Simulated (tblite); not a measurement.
## GeBH$_{2}$Cl$_{2}$F: geometry relaxation

- system: GeBH$_{2}$Cl$_{2}$F
- method: GFN2-xTB geometry optimisation, gas phase (tblite 0.8.0)

It belongs to a series of runs on one base structure; here: H on Ge replaced by BCl2.

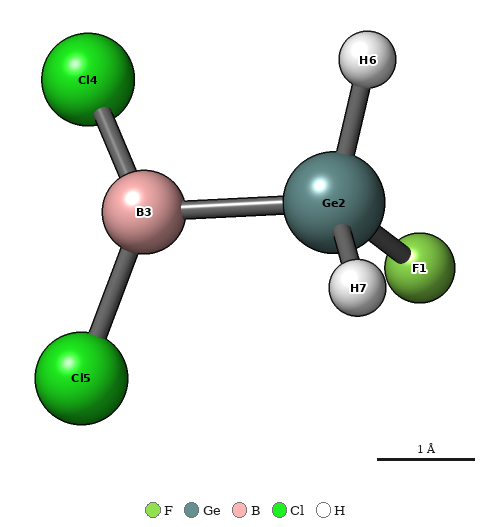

Figure 1. The starting structure (ball-and-stick view, seen at a tilt; atoms are numbered from 1 in the order of the input). Sticks mark near contacts. Bond lengths as drawn: B–Cl 1.85 to 1.86 Å, B–Ge 2.04 Å, F–Ge 1.77 Å and Ge–H 1.53 Å.

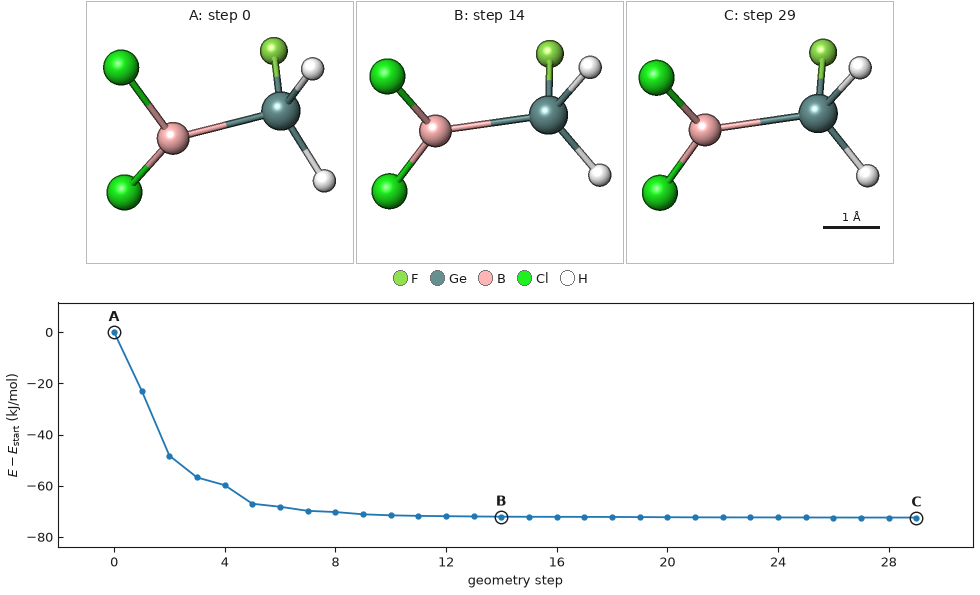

Figure 2. Frames of the relaxation (ball-and-stick view, seen at a tilt) above the curves, on which the letters mark them (steps are counted from 0).

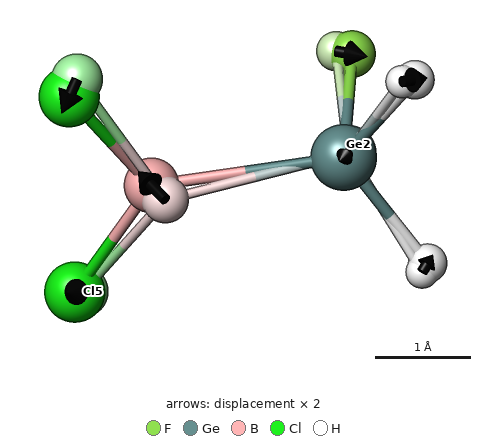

Figure 3. Start (faint) and end (solid) with the displacements as black arrows, magnified 2 times (ball-and-stick view, seen at a tilt). The two geometries are laid on each other by the best rigid fit. B3 moves most after the best rigid fit: 0.26 Å. By element the largest moves are B 0.26 Å, Cl 0.20 Å, F 0.19 Å, H 0.18 Å, Ge 0.10 Å. Among the contacts that change: B3–Cl4 1.857 → 1.699 Å, B3–Cl5 1.847 → 1.698 Å, Ge2–H6 1.526 → 1.507 Å, Ge2–B3 2.038 → 2.055 Å. Among the angles that change: B3–Ge2–H6 107.2° → 119.6°, F1–Ge2–H6 110.3° → 99.8°, B3–Ge2–H7 110.1° → 120.5°. The energy falls by 72.4 kJ/mol in 29 geometry steps. Largest force component: 2 eV/Å at the start, 0.008 eV/Å at the end. (Atoms are counted from 1 in the order of the input.)

The input that produced these results follows, with the program's output.

## The input
```
{"job": {"kind": "relax", "xc": "GFN2-xTB", "basis": "xTB"}, "charge": 0, "multiplicity": 1}
F     -0.982100    -0.388400     1.715000
Ge    -0.914200     0.007000    -0.003800
B      1.074700     0.044400    -0.445200
Cl     1.957800     1.613800     0.007700
Cl     1.930900    -1.582100    -0.261000
H     -1.457400     1.411800    -0.246400
H     -1.606300    -1.101600    -0.793400
```

The first line tells a small driver script what to run in tblite; the rest is the geometry in Å.

Command:
```bash
OMP_NUM_THREADS=1 python <driver script> task.json out
```

## What the program printed
```
step      E/eV     max force
  0    -492.08641    2.529
  1    -492.32363    1.914
  2    -492.58641    1.922
  3    -492.67451    0.707
  4    -492.70573    0.544
  5    -492.78095    0.647
  6    -492.79313    0.453
  7    -492.80967    0.233
  8    -492.81449    0.241
  9    -492.82367    0.273
 10    -492.82780    0.176
 11    -492.83000    0.111
 12    -492.83125    0.118
 13    -492.83241    0.126
 14    -492.83327    0.110
 15    -492.83370    0.059
 16    -492.83389    0.038
 17    -492.83407    0.049
 18    -492.83440    0.073
 19    -492.83492    0.096
 20    -492.83552    0.096
 21    -492.83592    0.065
 22    -492.83610    0.041
 23    -492.83620    0.035
 24    -492.83632    0.044
 25    -492.83649    0.054
 26    -492.83667    0.057
 27    -492.83680    0.037
 28    -492.83684    0.017
 29    -492.83685    0.009
```

## Trajectory as extended XYZ (Å, eV, eV/Å), 30 frames, from step=0 to step=29
```
7
Properties=species:S:1:pos:R:3:forces:R:3 step=0 energy=-492.08641
F    -0.9821   -0.3884    1.7150   -0.1460   0.1070  -0.3580
Ge   -0.9142    0.0070   -0.0038    0.5290   0.1840  -1.0640
B     1.0747    0.0444   -0.4452    1.8380  -0.2250   1.7230
Cl    1.9578    1.6138    0.0077   -0.8220  -1.9340  -0.7690
Cl    1.9309   -1.5821   -0.2610   -0.7290   2.0080  -0.4360
H    -1.4574    1.4118   -0.2464   -0.3790  -0.3320   0.4020
H    -1.6063   -1.1016   -0.7934   -0.2890   0.1920   0.5020
7
Properties=species:S:1:pos:R:3:forces:R:3 step=1 energy=-492.32363
F    -0.9842   -0.3869    1.7099   -0.1440   0.1210  -0.4290
Ge   -0.9066    0.0096   -0.0190    0.5980   0.1470  -0.8470
B     1.1010    0.0412   -0.4206    1.2090  -0.1740   1.4740
Cl    1.9461    1.5861   -0.0033   -0.5460  -1.5510  -0.6280
Cl    1.9204   -1.5534   -0.2672   -0.4470   1.5820  -0.3610
H    -1.4628    1.4071   -0.2406   -0.3740  -0.2690   0.3580
H    -1.6105   -1.0989   -0.7862   -0.2950   0.1440   0.4330
7
Properties=species:S:1:pos:R:3:forces:R:3 step=2 energy=-492.58641
F    -0.9941   -0.3786    1.6807   -0.1170   0.1400  -0.5430
Ge   -0.8658    0.0198   -0.0777    0.4080   0.0340  -0.1380
B     1.1856    0.0291   -0.3188   -1.8900   0.0990   0.3330
Cl    1.9079    1.4787   -0.0468    1.0440   1.2290   0.0700
Cl    1.8890   -1.4438   -0.2922    1.1680  -1.4260  -0.1400
H    -1.4885    1.3885   -0.2160   -0.3290  -0.0990   0.2020
H    -1.6307   -1.0889   -0.7563   -0.2830   0.0230   0.2160
7
Properties=species:S:1:pos:R:3:forces:R:3 step=3 energy=-492.67451
F    -0.9930   -0.3792    1.6824   -0.1160   0.1320  -0.5000
Ge   -0.8714    0.0179   -0.0661    0.2600   0.0550  -0.2640
B     1.1499    0.0327   -0.3384   -0.3190  -0.0560   0.6290
Cl    1.9258    1.5139   -0.0365    0.3200  -0.0600  -0.1800
Cl    1.9065   -1.4812   -0.2880    0.3970   0.0120  -0.1710
H    -1.4858    1.3916   -0.2196   -0.3020  -0.1610   0.2240
H    -1.6287   -1.0908   -0.7609   -0.2400   0.0780   0.2610
7
Properties=species:S:1:pos:R:3:forces:R:3 step=4 energy=-492.70573
F    -0.9955   -0.3765    1.6722   -0.1100   0.1220  -0.4570
Ge   -0.8642    0.0195   -0.0742    0.0670   0.0450  -0.1830
B     1.1463    0.0314   -0.3219   -0.1710  -0.0730   0.5110
Cl    1.9305    1.5094   -0.0417    0.3170  -0.0080  -0.1480
Cl    1.9130   -1.4777   -0.2925    0.3720  -0.0120  -0.1490
H    -1.4925    1.3878   -0.2143   -0.2700  -0.1580   0.1940
H    -1.6341   -1.0890   -0.7547   -0.2060   0.0840   0.2320
7
Properties=species:S:1:pos:R:3:forces:R:3 step=5 energy=-492.78095
F    -1.0091   -0.3622    1.6190   -0.1150   0.0500  -0.1510
Ge   -0.8411    0.0269   -0.1101   -0.6390   0.0160   0.1000
B     1.1343    0.0230   -0.2436    0.5610  -0.0950  -0.0160
Cl    1.9581    1.4920   -0.0667    0.2220   0.0880  -0.0180
Cl    1.9488   -1.4639   -0.3145    0.1960  -0.0290  -0.0330
H    -1.5268    1.3676   -0.1879   -0.1400  -0.0990   0.0510
H    -1.6609   -1.0785   -0.7233   -0.0860   0.0670   0.0680
7
Properties=species:S:1:pos:R:3:forces:R:3 step=6 energy=-492.79313
F    -1.0130   -0.3592    1.6084   -0.1330   0.0280  -0.0540
Ge   -0.8461    0.0284   -0.1146   -0.4410   0.0110   0.1040
B     1.1402    0.0204   -0.2311    0.4390  -0.0600  -0.0890
Cl    1.9657    1.4904   -0.0709    0.2080   0.0920   0.0030
Cl    1.9574   -1.4621   -0.3186    0.1870  -0.0550  -0.0140
H    -1.5344    1.3630   -0.1829   -0.1530  -0.0390   0.0280
H    -1.6665   -1.0759   -0.7173   -0.1080   0.0220   0.0210
7
Properties=species:S:1:pos:R:3:forces:R:3 step=7 energy=-492.80967
F    -1.0232   -0.3538    1.5905   -0.1670  -0.0170   0.1480
Ge   -0.8619    0.0310   -0.1191    0.0900  -0.0020   0.0540
B     1.1571    0.0152   -0.2141    0.1420   0.0280  -0.1820
Cl    1.9845    1.4912   -0.0774    0.1400   0.0110   0.0250
Cl    1.9775   -1.4622   -0.3252    0.1430  -0.0380   0.0170
H    -1.5514    1.3554   -0.1742   -0.1890   0.0820  -0.0070
H    -1.6793   -1.0719   -0.7076   -0.1600  -0.0640  -0.0560
7
Properties=species:S:1:pos:R:3:forces:R:3 step=8 energy=-492.81449
F    -1.0287   -0.3528    1.5890   -0.1640  -0.0230   0.1750
Ge   -0.8663    0.0314   -0.1181    0.2060  -0.0060   0.0210
B     1.1646    0.0144   -0.2148    0.0550   0.0460  -0.1700
Cl    1.9920    1.4926   -0.0780    0.1100  -0.0350   0.0200
Cl    1.9852   -1.4638   -0.3262    0.1190  -0.0040   0.0190
H    -1.5586    1.3551   -0.1726   -0.1780   0.0800  -0.0100
H    -1.6849   -1.0720   -0.7065   -0.1480  -0.0570  -0.0550
7
Properties=species:S:1:pos:R:3:forces:R:3 step=9 energy=-492.82367
F    -1.0441   -0.3514    1.5907   -0.1320  -0.0220   0.1630
Ge   -0.8711    0.0321   -0.1155    0.2710  -0.0100  -0.0320
B     1.1821    0.0138   -0.2209   -0.0720   0.0520  -0.1100
Cl    2.0102    1.4946   -0.0786    0.0510  -0.1130   0.0020
Cl    2.0039   -1.4669   -0.3276    0.0570   0.0740   0.0140
H    -1.5777    1.3561   -0.1695   -0.1050   0.0090  -0.0130
H    -1.6999   -1.0734   -0.7058   -0.0700   0.0110  -0.0230
7
Properties=species:S:1:pos:R:3:forces:R:3 step=10 energy=-492.82780
F    -1.0555   -0.3510    1.5944   -0.0950  -0.0110   0.1040
Ge   -0.8691    0.0324   -0.1149    0.1740  -0.0090  -0.0230
B     1.1914    0.0143   -0.2259   -0.1020   0.0330  -0.0680
Cl    2.0215    1.4931   -0.0791    0.0310  -0.1140  -0.0070
Cl    2.0155   -1.4668   -0.3283    0.0250   0.0950   0.0060
H    -1.5907    1.3566   -0.1679   -0.0330  -0.0610  -0.0160
H    -1.7098   -1.0737   -0.7055    0.0010   0.0680   0.0040
7
Properties=species:S:1:pos:R:3:forces:R:3 step=11 energy=-492.83000
F    -1.0636   -0.3510    1.5984   -0.0610   0.0020   0.0360
Ge   -0.8647    0.0324   -0.1151    0.0400  -0.0080   0.0150
B     1.1949    0.0151   -0.2296   -0.0860   0.0090  -0.0390
Cl    2.0281    1.4898   -0.0797    0.0290  -0.0750  -0.0110
Cl    2.0222   -1.4645   -0.3286    0.0100   0.0790  -0.0020
H    -1.5984    1.3555   -0.1672    0.0190  -0.1050  -0.0180
H    -1.7152   -1.0725   -0.7052    0.0500   0.0980   0.0180
7
Properties=species:S:1:pos:R:3:forces:R:3 step=12 energy=-492.83125
F    -1.0682   -0.3510    1.6013   -0.0400   0.0100  -0.0090
Ge   -0.8610    0.0322   -0.1150   -0.0510  -0.0070   0.0510
B     1.1941    0.0159   -0.2322   -0.0500  -0.0060  -0.0210
Cl    2.0310    1.4865   -0.0802    0.0300  -0.0340  -0.0120
Cl    2.0247   -1.4617   -0.3287    0.0060   0.0500  -0.0090
H    -1.6010    1.3530   -0.1674    0.0380  -0.1100  -0.0180
H    -1.7163   -1.0700   -0.7049    0.0660   0.0960   0.0180
7
Properties=species:S:1:pos:R:3:forces:R:3 step=13 energy=-492.83241
F    -1.0726   -0.3510    1.6038   -0.0250   0.0150  -0.0360
Ge   -0.8584    0.0319   -0.1138   -0.0990  -0.0060   0.0780
B     1.1915    0.0165   -0.2348   -0.0030  -0.0120  -0.0010
Cl    2.0335    1.4829   -0.0807    0.0270   0.0040  -0.0140
Cl    2.0264   -1.4581   -0.3289    0.0020   0.0150  -0.0170
H    -1.6019    1.3486   -0.1682    0.0380  -0.0840  -0.0170
H    -1.7153   -1.0658   -0.7044    0.0600   0.0690   0.0080
7
Properties=species:S:1:pos:R:3:forces:R:3 step=14 energy=-492.83327
F    -1.0768   -0.3506    1.6051   -0.0190   0.0120  -0.0330
Ge   -0.8582    0.0314   -0.1113   -0.0770  -0.0060   0.0790
B     1.1892    0.0167   -0.2371    0.0270  -0.0080   0.0180
Cl    2.0364    1.4802   -0.0815    0.0150   0.0230  -0.0180
Cl    2.0281   -1.4552   -0.3295   -0.0040  -0.0110  -0.0240
H    -1.6020    1.3434   -0.1691    0.0210  -0.0360  -0.0150
H    -1.7135   -1.0611   -0.7038    0.0370   0.0250  -0.0090
7
Properties=species:S:1:pos:R:3:forces:R:3 step=15 energy=-492.83370
F    -1.0798   -0.3501    1.6052   -0.0210   0.0060  -0.0070
Ge   -0.8597    0.0311   -0.1084   -0.0180  -0.0060   0.0560
B     1.1889    0.0167   -0.2380    0.0260   0.0010   0.0310
Cl    2.0389    1.4793   -0.0822    0.0030   0.0210  -0.0210
Cl    2.0297   -1.4540   -0.3302   -0.0100  -0.0180  -0.0270
H    -1.6024    1.3400   -0.1698    0.0020   0.0030  -0.0120
H    -1.7123   -1.0582   -0.7036    0.0170  -0.0060  -0.0200
7
Properties=species:S:1:pos:R:3:forces:R:3 step=16 energy=-492.83389
F    -1.0816   -0.3498    1.6050   -0.0250   0.0010   0.0170
Ge   -0.8608    0.0309   -0.1063    0.0200  -0.0050   0.0300
B     1.1897    0.0167   -0.2379    0.0130   0.0050   0.0350
Cl    2.0403    1.4796   -0.0829   -0.0020   0.0140  -0.0220
Cl    2.0305   -1.4541   -0.3311   -0.0120  -0.0150  -0.0270
H    -1.6028    1.3389   -0.1701   -0.0050   0.0160  -0.0100
H    -1.7119   -1.0573   -0.7038    0.0110  -0.0150  -0.0220
7
Properties=species:S:1:pos:R:3:forces:R:3 step=17 energy=-492.83407
F    -1.0838   -0.3494    1.6052   -0.0290  -0.0050   0.0390
Ge   -0.8615    0.0307   -0.1038    0.0430  -0.0020   0.0010
B     1.1908    0.0168   -0.2370   -0.0010   0.0060   0.0360
Cl    2.0415    1.4800   -0.0839   -0.0040   0.0060  -0.0220
Cl    2.0310   -1.4544   -0.3324   -0.0130  -0.0090  -0.0260
H    -1.6034    1.3382   -0.1707   -0.0070   0.0210  -0.0080
H    -1.7113   -1.0569   -0.7045    0.0100  -0.0170  -0.0190
7
Properties=species:S:1:pos:R:3:forces:R:3 step=18 energy=-492.83440
F    -1.0881   -0.3490    1.6066   -0.0330  -0.0110   0.0640
Ge   -0.8616    0.0301   -0.0994    0.0570   0.0040  -0.0390
B     1.1925    0.0170   -0.2346   -0.0180   0.0040   0.0340
Cl    2.0432    1.4808   -0.0864   -0.0040  -0.0010  -0.0210
Cl    2.0311   -1.4550   -0.3353   -0.0120  -0.0010  -0.0230
H    -1.6041    1.3372   -0.1719   -0.0050   0.0210  -0.0030
H    -1.7096   -1.0562   -0.7062    0.0150  -0.0160  -0.0120
7
Properties=species:S:1:pos:R:3:forces:R:3 step=19 energy=-492.83492
F    -1.0960   -0.3486    1.6104   -0.0360  -0.0170   0.0820
Ge   -0.8605    0.0293   -0.0925    0.0510   0.0130  -0.0800
B     1.1943    0.0175   -0.2298   -0.0320  -0.0020   0.0260
Cl    2.0456    1.4817   -0.0909   -0.0010  -0.0060  -0.0160
Cl    2.0306   -1.4555   -0.3408   -0.0090   0.0060  -0.0180
H    -1.6048    1.3357   -0.1742    0.0020   0.0170   0.0050
H    -1.7059   -1.0551   -0.7093    0.0250  -0.0120   0.0020
7
Properties=species:S:1:pos:R:3:forces:R:3 step=20 energy=-492.83552
F    -1.1064   -0.3483    1.6166   -0.0350  -0.0170   0.0700
Ge   -0.8580    0.0284   -0.0849    0.0180   0.0200  -0.0920
B     1.1956    0.0181   -0.2230   -0.0300  -0.0080   0.0100
Cl    2.0479    1.4826   -0.0972    0.0040  -0.0070  -0.0090
Cl    2.0289   -1.4558   -0.3481   -0.0030   0.0110  -0.0100
H    -1.6049    1.3337   -0.1773    0.0110   0.0100   0.0140
H    -1.6999   -1.0537   -0.7132    0.0350  -0.0090   0.0170
7
Properties=species:S:1:pos:R:3:forces:R:3 step=21 energy=-492.83592
F    -1.1140   -0.3485    1.6221   -0.0290  -0.0100   0.0300
Ge   -0.8557    0.0281   -0.0810   -0.0170   0.0200  -0.0590
B     1.1955    0.0185   -0.2176   -0.0160  -0.0090  -0.0060
Cl    2.0490    1.4828   -0.1019    0.0080  -0.0050  -0.0030
Cl    2.0270   -1.4556   -0.3536    0.0030   0.0080  -0.0040
H    -1.6041    1.3325   -0.1793    0.0140   0.0080   0.0190
H    -1.6944   -1.0529   -0.7158    0.0370  -0.0120   0.0230
7
Properties=species:S:1:pos:R:3:forces:R:3 step=22 energy=-492.83610
F    -1.1168   -0.3488    1.6245   -0.0230  -0.0020  -0.0050
Ge   -0.8550    0.0284   -0.0810   -0.0270   0.0140  -0.0170
B     1.1949    0.0184   -0.2157   -0.0040  -0.0050  -0.0140
Cl    2.0491    1.4827   -0.1035    0.0080  -0.0040   0.0000
Cl    2.0259   -1.4553   -0.3555    0.0050   0.0030  -0.0010
H    -1.6032    1.3323   -0.1796    0.0110   0.0120   0.0180
H    -1.6916   -1.0529   -0.7162    0.0310  -0.0180   0.0200
7
Properties=species:S:1:pos:R:3:forces:R:3 step=23 energy=-492.83620
F    -1.1180   -0.3490    1.6253   -0.0190   0.0030  -0.0260
Ge   -0.8552    0.0289   -0.0819   -0.0200   0.0080   0.0120
B     1.1944    0.0183   -0.2155    0.0010   0.0000  -0.0160
Cl    2.0492    1.4826   -0.1040    0.0050  -0.0060   0.0010
Cl    2.0257   -1.4551   -0.3560    0.0040   0.0010  -0.0010
H    -1.6027    1.3327   -0.1792    0.0060   0.0160   0.0150
H    -1.6901   -1.0535   -0.7158    0.0230  -0.0220   0.0140
7
Properties=species:S:1:pos:R:3:forces:R:3 step=24 energy=-492.83632
F    -1.1202   -0.3491    1.6257   -0.0150   0.0070  -0.0410
Ge   -0.8560    0.0296   -0.0825   -0.0030   0.0000   0.0360
B     1.1942    0.0181   -0.2155    0.0030   0.0060  -0.0160
Cl    2.0498    1.4824   -0.1045    0.0010  -0.0090   0.0010
Cl    2.0259   -1.4550   -0.3567    0.0000   0.0010   0.0000
H    -1.6023    1.3335   -0.1784    0.0000   0.0200   0.0120
H    -1.6881   -1.0546   -0.7150    0.0140  -0.0250   0.0080
7
Properties=species:S:1:pos:R:3:forces:R:3 step=25 energy=-492.83649
F    -1.1247   -0.3491    1.6260   -0.0100   0.0100  -0.0480
Ge   -0.8571    0.0306   -0.0821    0.0200  -0.0070   0.0500
B     1.1941    0.0180   -0.2155    0.0020   0.0110  -0.0130
Cl    2.0511    1.4821   -0.1058   -0.0040  -0.0130   0.0010
Cl    2.0262   -1.4548   -0.3583   -0.0050   0.0030   0.0000
H    -1.6019    1.3349   -0.1772   -0.0060   0.0200   0.0080
H    -1.6845   -1.0566   -0.7141    0.0030  -0.0240   0.0010
7
Properties=species:S:1:pos:R:3:forces:R:3 step=26 energy=-492.83667
F    -1.1315   -0.3490    1.6261   -0.0050   0.0100  -0.0390
Ge   -0.8579    0.0316   -0.0801    0.0360  -0.0120   0.0430
B     1.1942    0.0181   -0.2152    0.0010   0.0130  -0.0080
Cl    2.0529    1.4815   -0.1078   -0.0070  -0.0120   0.0020
Cl    2.0264   -1.4546   -0.3610   -0.0110   0.0040   0.0000
H    -1.6014    1.3366   -0.1758   -0.0090   0.0140   0.0040
H    -1.6793   -1.0593   -0.7132   -0.0050  -0.0170  -0.0020
7
Properties=species:S:1:pos:R:3:forces:R:3 step=27 energy=-492.83680
F    -1.1372   -0.3487    1.6260   -0.0030   0.0070  -0.0180
Ge   -0.8579    0.0321   -0.0773    0.0320  -0.0090   0.0170
B     1.1942    0.0184   -0.2147    0.0000   0.0090  -0.0040
Cl    2.0542    1.4809   -0.1097   -0.0040  -0.0050   0.0020
Cl    2.0260   -1.4543   -0.3635   -0.0130   0.0020   0.0000
H    -1.6010    1.3380   -0.1750   -0.0070   0.0030   0.0030
H    -1.6750   -1.0614   -0.7128   -0.0050  -0.0060  -0.0010
7
Properties=species:S:1:pos:R:3:forces:R:3 step=28 energy=-492.83684
F    -1.1391   -0.3484    1.6257   -0.0030   0.0030  -0.0030
Ge   -0.8571    0.0320   -0.0759    0.0160  -0.0040  -0.0020
B     1.1941    0.0187   -0.2144    0.0020   0.0050  -0.0020
Cl    2.0544    1.4806   -0.1104    0.0000   0.0020   0.0030
Cl    2.0254   -1.4542   -0.3644   -0.0110  -0.0020   0.0000
H    -1.6008    1.3382   -0.1748   -0.0020  -0.0050   0.0030
H    -1.6736   -1.0620   -0.7128   -0.0020   0.0000   0.0020
7
Properties=species:S:1:pos:R:3:forces:R:3 step=29 energy=-492.83685
F    -1.1391   -0.3483    1.6256   -0.0030   0.0020   0.0000
Ge   -0.8566    0.0318   -0.0757    0.0050  -0.0010  -0.0070
B     1.1941    0.0189   -0.2143    0.0030   0.0030  -0.0020
Cl    2.0543    1.4806   -0.1104    0.0020   0.0060   0.0030
Cl    2.0250   -1.4541   -0.3644   -0.0080  -0.0030  -0.0010
H    -1.6008    1.3380   -0.1748    0.0000  -0.0070   0.0030
H    -1.6735   -1.0619   -0.7129    0.0010   0.0010   0.0030
```

## Key numbers

| quantity | value |
| --- | --- |
| outcome | converged |
| total energy | −492.8368 eV |
| hardware | 1 CPU thread, shared host |
| peak memory | 0.18 GiB |

Run time: the GFN2-xTB geometry optimisation behind this (7 atoms in its input) took 0.23 s (wall time) on one thread of Arm Neoverse N1. The machine was shared with other jobs, which can slow a run.
